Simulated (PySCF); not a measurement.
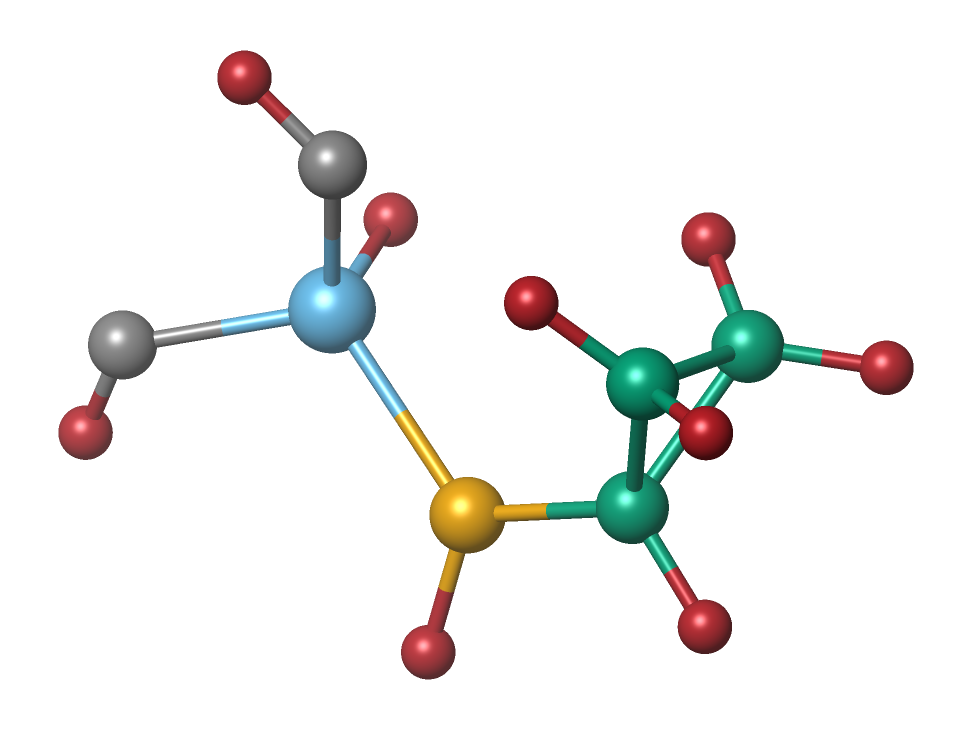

Every bond is drawn as one stick, whatever its order. Colours: oxygen grey, silicon blue, boron orange, carbon teal, hydrogen red.

The computed structure is the end point of a GFN2-xTB optimisation. No frequency run is at hand to confirm it as a minimum.

**What is the molecular formula?**

C3H9BO2Si, 16 atoms: 3 carbon, 9 hydrogen, 1 boron, 2 oxygen and 1 silicon.

**Does it have rings?**

Independent rings (smallest set): 1 of 3 members.

**Give the symmetry (Schoenflies symbol).**

C1.

**Name functional groups in it.**

Among them: Si–H bond, Si–O bond, B–H bond.

**What is its SMILES?**

O[SiH](O)BC1CC1

The parts below concern this one geometry. Atoms keep their numbers from picture to picture.

Geometry

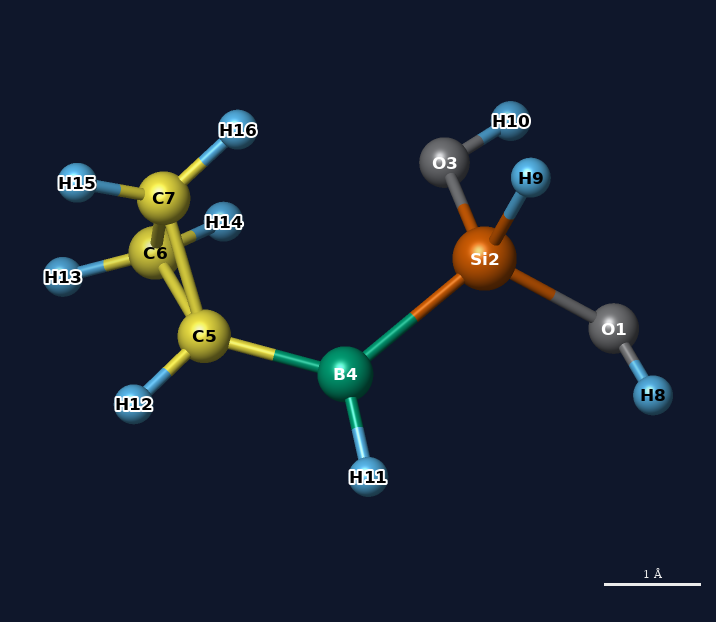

Atoms carry their numbers in the input. No frequency run is at hand to confirm it as a minimum.

Give these bond angles: O1–Si2–O3, O1–Si2–H9, Si2–O1–H8, Si2–B4–H11, B4–Si2–H9, B4–C5–C6, B4–C5–C7, C5–C7–C6, C6–C5–H12, C6–C7–H15, C6–C7–H16, C7–C6–H14.

```csv
angle,degrees
O1–Si2–O3,102.6
O1–Si2–H9,104.8
Si2–O1–H8,120.0
Si2–B4–H11,119.8
B4–Si2–H9,114.8
B4–C5–C6,120.4
B4–C5–C7,120.8
C5–C7–C6,61.2
C6–C5–H12,112.7
C6–C7–H15,119.2
C6–C7–H16,117.9
C7–C6–H14,117.9
```

Spin–spin coupling

No frequency run is at hand to confirm it as a minimum. Properties computed with B3LYP/pcJ-1 indirect spin-spin coupling, non-relativistic, gas phase (PySCF 2.14.0). Isotopes: 11B, 13C, 1H, 17O, 29Si.

Give the spin–spin coupling constants of these pairs, with the number of bonds between them: O1/Si2, Si2/B4, Si2/O3, B4/C5, Si2/H11, Si2/H10, O3/B4, B4/H9, B4/H12, Si2/H12, B4/H13, B4/H15, B4/H16, B4/H14.

```
    pair  bonds apart  J (Hz)
 O1, Si2            1   −23.7
 Si2, B4            1  −116.8
 Si2, O3            1   −29.8
  B4, C5            1    62.6
Si2, H11            2   −17.5
Si2, H10            2     4.0
  O3, B4            2    −6.8
  B4, H9            2    23.3
 B4, H12            2    −1.5
Si2, H12            3   −13.7
 B4, H13            3     2.7
 B4, H15            3     3.4
 B4, H16            3     5.1
 B4, H14            3     5.0
```

Electronic properties

No frequency run is at hand to confirm it as a minimum. Properties computed with B3LYP/pcJ-1, gas phase (PySCF 2.14.0).

**Estimate the dipole moment.**

0.80 D.

Quadrupole coupling

No frequency run is at hand to confirm it as a minimum. Electric field gradients from the ground-state density, B3LYP/pcJ-1 (PySCF 2.14.0), non-relativistic apart from any core potentials.

Give the largest field-gradient component, the quadrupole coupling constant and the asymmetry for 17O at O1 (Q = −25.6 mb), 17O at O3 (Q = −25.6 mb), 11B at B4 (Q = 40.59 mb), 2H at H8 (Q = 2.86 mb), 2H at H9 (Q = 2.86 mb).

| atom | V_zz (a.u.) | e²qQ/h (MHz) | η |
| --- | --- | --- | --- |
| O1 | 1.521 | −9.15 | 0.57 |
| O3 | 1.544 | −9.28 | 0.44 |
| B4 | 0.575 | 5.49 | 0.03 |
| H8 | 0.509 | 0.342 | 0.07 |
| H9 | 0.141 | 0.095 | 0.01 |

The geometry is semi-empirical. Around B, Si such bond lengths and angles can be off by a tenth of an ångström or more and by several degrees, and values that hang on the shape move with them.

The B3LYP/pcJ-1 indirect spin-spin coupling run behind this (16 atoms in its input) took 2.4 min of wall time on one thread of Arm Neoverse N1, with a peak memory of 1.1 GiB. The host was shared with other jobs.
